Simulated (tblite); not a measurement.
Run report: CH$_{8}$BN$_{3}$Si, frequency calculation

The run: frequency calculation of CH$_{8}$BN$_{3}$Si, SMILES C=NBN[SiH2]N. Method and program: GFN2-xTB harmonic vibrations, gas phase (tblite 0.8.0).

It belongs to a series of runs on one base structure; here: H on B replaced by N=CH2.

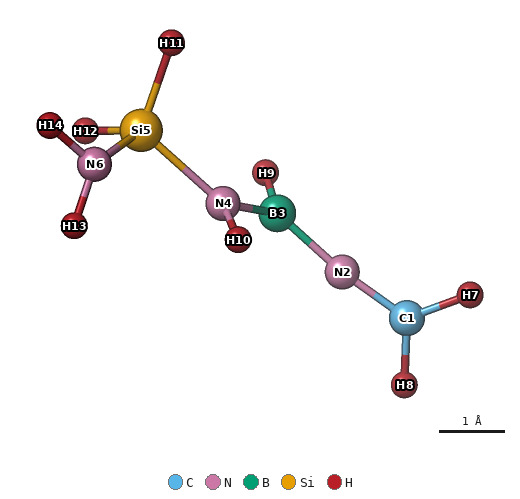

*The structure (ball-and-stick view, seen at a tilt; atoms are numbered from 1 in the order of the input).*

Bond lengths as drawn: B–H 1.17 Å, B–N 1.36 to 1.42 Å, C–H 1.09 Å, C–N 1.24 Å, H–N 1.01 Å, H–Si 1.47 Å and N–Si 1.72 to 1.73 Å.

Input
```
{"job": {"kind": "ir", "xc": "GFN2-xTB", "basis": "xTB"}, "charge": 0, "multiplicity": 1}
C      3.354074     0.179380     0.351709
N      2.231342    -0.206790     0.010419
B      1.020030    -0.558695    -0.502166
N     -0.190210    -0.022002     0.010452
Si    -1.801054    -0.283638    -0.546304
N     -2.768804     0.486575     0.661421
H      3.861775     1.014849    -0.138021
H      3.902297    -0.298077     1.166802
H      1.002027    -1.358090    -1.358806
H     -0.091012     0.677751     0.730517
H     -2.120192     0.430549    -1.788960
H     -2.008557    -1.730451    -0.715541
H     -2.639096     0.212788     1.623028
H     -3.753298     0.575478     0.473284
```

The first line tells a small driver script what to run in tblite; the rest is the geometry in Å.

Run on 1 CPU thread, shared host.

Launched with:
```bash
OMP_NUM_THREADS=1 python <driver script> task.json out
```

What the program printed
```
mode    cm-1     km/mol
  1      39.7      8.71
  2      69.9      1.21
  3      87.8      1.30
  4      96.4      0.44
  5     191.5      1.99
  6     219.3     13.52
  7     275.2      6.48
  8     417.4      9.99
  9     472.2      5.30
 10     523.3     19.71
 11     530.0    176.29
 12     581.0    190.79
 13     608.3     86.74
 14     730.8    234.99
 15     770.7     33.49
 16     807.8    113.01
 17     816.8     89.36
 18     871.6    243.27
 19     895.2    212.88
 20     952.8     32.98
 21     987.0     14.65
 22    1085.7     78.31
 23    1126.0      7.17
 24    1188.2      4.39
 25    1333.9    729.87
 26    1477.3     22.60
 27    1537.6     45.00
 28    1930.5    140.82
 29    2158.4    475.87
 30    2205.1    234.66
 31    2602.0    139.84
 32    2869.0    101.17
 33    2913.3    114.65
 34    3451.4      3.74
 35    3472.5      3.56
 36    3517.0      2.44
```

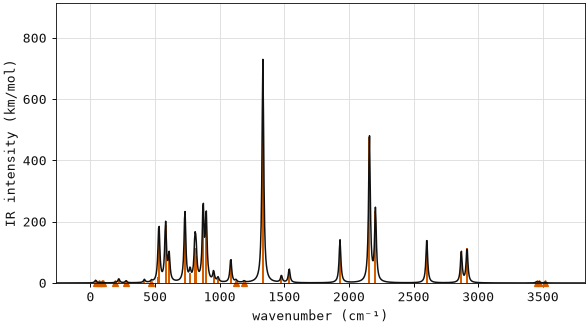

*Harmonic infrared spectrum, unscaled: sticks (degenerate modes added up, dark ones marked on the axis) with a Lorentzian envelope of 16 cm⁻¹ full width, scaled to the tallest stick.*

36 modes from 40 to 3517 cm⁻¹, none imaginary. The strongest line is at 1334 cm⁻¹ (730 km/mol).

Key numbers

| quantity | value |
| --- | --- |
| outcome | converged |
| total energy | −490.0467 eV |
| zero-point energy | 62.6330 kcal/mol |
| peak memory | 0.18 GiB |

Cost: the GFN2-xTB harmonic vibrations run behind this (14 atoms in its input) took 0.29 s of wall time on one thread of Arm Neoverse V2. The machine was shared with other jobs.
